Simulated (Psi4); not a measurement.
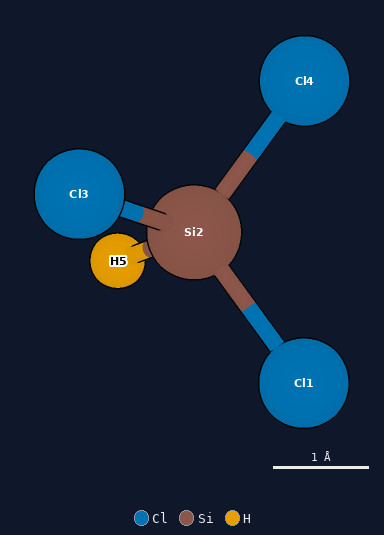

**Figure 1.** The structure as given in the input (ball-and-stick view, seen at a tilt; atoms are numbered from 1 in the order of the input).

# Single-point calculation, with input and output: SiHCl3

SiHCl3, SMILES Cl[SiH](Cl)Cl, computed with PBE/6-311+G**, RKS (Psi4 1.11).

The geometry comes from this level: GFN2-xTB.

**Input file (calc.dat)**
```
memory 1600 mb

molecule {
  0 1
  Cl     1.673560    -0.567090     0.885730
  Si    -0.079730    -0.011930     0.073790
  Cl     0.015610     1.916920    -0.485430
  Cl    -0.473560    -1.160600    -1.528280
  H     -1.135880    -0.177300     1.054190
  symmetry c1
}

set basis 6-311+G**
set reference rks
set scf_type df
set guess core

e_tot, wfn = energy('pbe', return_wfn=True)
```

Command:
```bash
psi4 -n 1 calc.dat calc.out
```

**What the program printed**
```
Psi4 1.11 release

   => Loading Basis Set <=

    Name: 6-311+G**
    Role: ORBITAL
    Keyword: BASIS

         ---------------------------------------------------------
                                   SCF
                              RKS Reference
                        1 Threads,   1525 MiB Core
         ---------------------------------------------------------

  ==> Geometry <==

    Molecular point group: c1
    Full point group: C1

    Geometry (in Angstrom), charge = 0, multiplicity = 1:

       Center              X                  Y                   Z               Mass
    ------------   -----------------  -----------------  -----------------  -----------------
         CL           1.381284732309    -0.612684474346     1.156974713892    34.968852682000
         SI          -0.372005267691    -0.057524474346     0.345034713892    27.976926534650
         CL          -0.276665267691     1.871325525654    -0.214185286108    34.968852682000
         CL          -0.765835267691    -1.206194474346    -1.257035286108    34.968852682000
         H           -1.428155267691    -0.222894474346     1.325434713892     1.007825032230

  Running in c1 symmetry.

  Rotational constants: A =      0.08331  B =      0.08323  C =      0.04465 [cm^-1]
  Rotational constants: A =   2497.60899  B =   2495.07634  C =   1338.71119 [MHz]
  Nuclear repulsion =  342.179792716687643

  Charge       = 0
  Multiplicity = 1
  Electrons    = 66
  Nalpha       = 33
  Nbeta        = 33

  ==> Algorithm <==

  SCF Algorithm Type is DF.
  DIIS enabled.
  MOM disabled.
  Fractional occupation disabled.
  Guess Type is CORE.
  Energy threshold   = 1.00e-06
  Density threshold  = 1.00e-06
  Integral threshold = 1.00e-12

  ==> Primary Basis <==

  Basis Set: 6-311+G**
    Blend: 6-311+G**
    Number of shells: 60
    Number of basis functions: 126
    Number of Cartesian functions: 130
    Spherical Harmonics?: true
    Max angular momentum: 2

  ==> DFT Potential <==

   => LibXC <=

    Version 7.1.2

   => Composite Functional: PBE <=

    PBE GGA Exchange-Correlation Functional

    Deriv               =              1
    GGA                 =           TRUE
    Meta                =          FALSE

    Exchange Hybrid     =          FALSE
    MP2 Hybrid          =          FALSE

   => Exchange Functionals <=

    1.0000     XC_GGA_X_PBE

   => Correlation Functionals <=

    1.0000     XC_GGA_C_PBE

   => LibXC Density Thresholds  <==

    XC_GGA_C_PBE:  1.00E-12
    XC_GGA_X_PBE:  1.00E-15

   => Molecular Quadrature <=

    Radial Scheme          =       TREUTLER
    Pruning Scheme         =           NONE
    Nuclear Scheme         =       TREUTLER

    Blocking Scheme        =         OCTREE
    BS radius alpha        =              1
    Pruning alpha          =              1
    Radial Points          =             75
    Spherical Points       =            302
    Total Points           =         109119
    Total Blocks           =            916
    Max Points             =            256
    Max Functions          =            112
    Weights Tolerance      =       1.00E-15

   => Loading Basis Set <=

    Name: (6-311+G** AUX)
    Role: JKFIT
    Keyword: DF_BASIS_SCF

  ==> Integral Setup <==

  DFHelper Memory: AOs need 0.074 GiB; user supplied 0.851 GiB.
  SCF_SUBTYPE=INCORE selected. In-core MEM_DF algorithm will be used.
  Using in-core AOs.

  ==> MemDFJK: Density-Fitted J/K Matrices <==

    J tasked:                   Yes
    K tasked:                    No
    wK tasked:                   No
    Memory [MiB]:               871
    Algorithm:                 Core
    Schwarz Cutoff:           1E-12
    Mask sparsity (%):       7.0421
    Fitting Condition:        1E-10

   => Auxiliary Basis Set <=

  Basis Set: (6-311+G** AUX)
    Blend: HEAVY-AUG-CC-PVTZ-JKFIT
    Number of shells: 178
    Number of basis functions: 614
    Number of Cartesian functions: 755
    Spherical Harmonics?: true
    Max angular momentum: 4

  Cached 100.0% of DFT collocation blocks in 0.267 [GiB].

  Minimum eigenvalue in the overlap matrix is 1.2474768928E-03.
  Reciprocal condition number of the overlap matrix is 1.6792387094E-04.
    Using symmetric orthogonalization.

  ==> Pre-Iterations <==

  SCF Guess: Core (One-Electron) Hamiltonian.

   -------------------------------------------------------
    Irrep   Nso     Nmo     Nalpha   Nbeta   Ndocc  Nsocc
   -------------------------------------------------------
     A        126     126      33      33      33       0
   -------------------------------------------------------
    Total     126     126      33      33      33       0
   -------------------------------------------------------

  ==> Iterations <==

                           Total Energy        Delta E     RMS |[F,P]|

   @DF-RKS iter   1: -1553.75324247781873   -1.55375e+03   2.55551e-01 ADIIS
   @DF-RKS iter   2: -1527.41795143994727    2.63353e+01   8.37608e-02 DIIS/ADIIS
   @DF-RKS iter   3: -1648.52981120332106   -1.21112e+02   5.45332e-02 DIIS/ADIIS
   @DF-RKS iter   4: -1660.49396806662003   -1.19642e+01   3.15240e-02 DIIS/ADIIS
   @DF-RKS iter   5: -1664.71046971509850   -4.21650e+00   2.58226e-02 DIIS/ADIIS
   @DF-RKS iter   6: -1669.79962970364954   -5.08916e+00   6.71573e-03 DIIS/ADIIS
   @DF-RKS iter   7: -1670.02878966212802   -2.29160e-01   3.69270e-03 DIIS/ADIIS
   @DF-RKS iter   8: -1670.15746130943580   -1.28672e-01   9.04855e-04 DIIS/ADIIS
   @DF-RKS iter   9: -1670.16077308702870   -3.31178e-03   2.04292e-04 DIIS/ADIIS
   @DF-RKS iter  10: -1670.16093112285421   -1.58036e-04   1.16209e-04 DIIS/ADIIS
   @DF-RKS iter  11: -1670.16104623045180   -1.15108e-04   1.31326e-05 DIIS
   @DF-RKS iter  12: -1670.16104798964238   -1.75919e-06   2.01744e-06 DIIS
   @DF-RKS iter  13: -1670.16104801904362   -2.94012e-08   4.60322e-07 DIIS
  Energy and wave function converged.

  ==> Post-Iterations <==

   Electrons on quadrature grid:
      Ntotal   =   66.0000060322 ; deviation = 6.032e-06

    Orbital Energies [Eh]
    ---------------------

    Doubly Occupied:

       1A   -100.712147     2A   -100.712071     3A   -100.712057
       4A    -65.499714     5A     -9.207209     6A     -9.207144
       7A     -9.207126     8A     -7.031216     9A     -7.031148
      10A     -7.031129    11A     -7.023806    12A     -7.023745
      13A     -7.023744    14A     -7.023722    15A     -7.023676
      16A     -7.023671    17A     -5.152518    18A     -3.564188
      19A     -3.564185    20A     -3.560283    21A     -0.816408
      22A     -0.777654    23A     -0.777605    24A     -0.513781
      25A     -0.405601    26A     -0.405555    27A     -0.401895
      28A     -0.332910    29A     -0.332883    30A     -0.312270
      31A     -0.312221    32A     -0.307952    33A     -0.297379

    Virtual:

      34A     -0.044360    35A     -0.027965    36A     -0.027899
      37A     -0.014717    38A      0.013122    39A      0.033609
      40A      0.033616    41A      0.053947    42A      0.060622
      43A      0.060634    44A      0.077255    45A      0.077263
      46A      0.087641    47A      0.096979    48A      0.111896
      49A      0.121293    50A      0.121328    51A      0.137219
      52A      0.137239    53A      0.148460    54A      0.219977
      55A      0.221185    56A      0.221223    57A      0.330387
      58A      0.330397    59A      0.361218    60A      0.368455
      61A      0.368495    62A      0.385381    63A      0.440933
      64A      0.460014    65A      0.460030    66A      0.472157
      67A      0.472172    68A      0.477255    69A      0.491004
      70A      0.603703    71A      0.603760    72A      0.690445
      73A      0.762831    74A      0.767427    75A      0.767487
      76A      0.775367    77A      0.775415    78A      0.779621
      79A      0.784825    80A      0.799027    81A      0.799066
      82A      0.837542    83A      0.853086    84A      0.853089
      85A      0.943587    86A      0.955204    87A      0.955255
      88A      1.135606    89A      1.165425    90A      1.165504
      91A      1.237318    92A      1.325413    93A      1.325586
      94A      1.461048    95A      1.461108    96A      1.962137
      97A      2.157071    98A      2.177150    99A      2.177166
     100A      2.189969   101A      2.190032   102A      2.190596
     103A      2.318036   104A      2.318096   105A      2.324628
     106A      2.542161   107A      5.384476   108A      9.489659
     109A      9.489744   110A      9.565509   111A     11.107567
     112A     11.107642   113A     11.145308   114A     25.615887
     115A     25.633666   116A     25.633806   117A     25.692036
     118A     25.692206   119A     25.718409   120A     25.996988
     121A     25.997299   122A     26.124333   123A    140.268196
     124A    214.778013   125A    214.778124   126A    214.872252

    Final Occupation by Irrep:
              A
    DOCC [    33 ]
    NA   [    33 ]
    NB   [    33 ]

  @DF-RKS Final Energy: -1670.16104801904362

   => Energetics <=

    Nuclear Repulsion Energy =            342.1797927166876434
    One-Electron Energy =               -2989.4836439781342960
    Two-Electron Energy =                1082.5300493840775289
    DFT Exchange-Correlation Energy =    -105.3872461416745239
    Empirical Dispersion Energy =           0.0000000000000000
    VV10 Nonlocal Energy =                  0.0000000000000000
    Total Energy =                      -1670.1610480190436192

Computation Completed

Properties will be evaluated at   0.000000,   0.000000,   0.000000 [a0]

Properties computed using the SCF density matrix

 Multipole Moments:

 ------------------------------------------------------------------------------------
     Multipole            Electronic (a.u.)      Nuclear  (a.u.)        Total (a.u.)
 ------------------------------------------------------------------------------------

 L = 1.  Multiply by 2.5417464519 to convert [e a0] to [Debye]
 Dipole X            :          1.3856133           -1.6570964           -0.2714831
 Dipole Y            :          0.2169372           -0.2582222           -0.0412850
 Dipole Z            :         -1.2864078            1.5377478            0.2513401
 Magnitude           :                                                    0.3722625

 ------------------------------------------------------------------------------------

	total time  =          7 seconds =       0.12 minutes

    Psi4 run time: 0:00:07.81
```

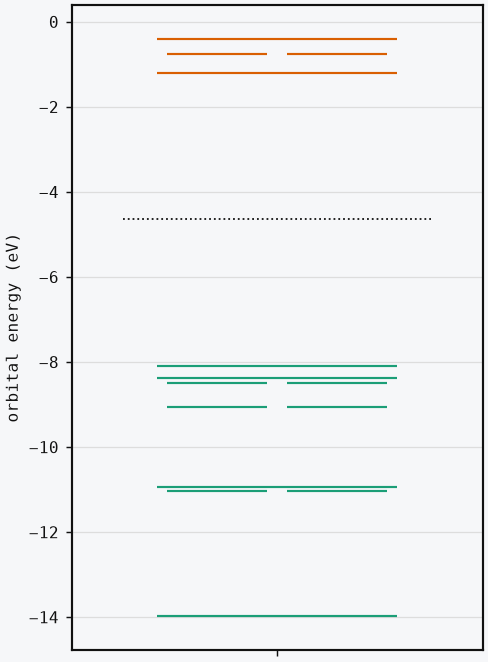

**Figure 2.** Orbital energies near the frontier; the dotted line parts filled from empty levels, and levels within 0.02 eV of each other stand side by side. Highest filled −8.09 eV, lowest empty −1.21 eV, 6.88 eV apart.

**Summary**

```csv
quantity,value
outcome,converged
total energy,−1670.161048 hartree
basis functions,126
HOMO,−8.09 eV
LUMO,−1.21 eV
dipole moment,0.95 D
hardware,"1 thread of Intel Xeon (Sapphire Rapids), 192 GiB of memory available, shared host"
wall time,9.6 s
peak memory,0.56 GiB
```
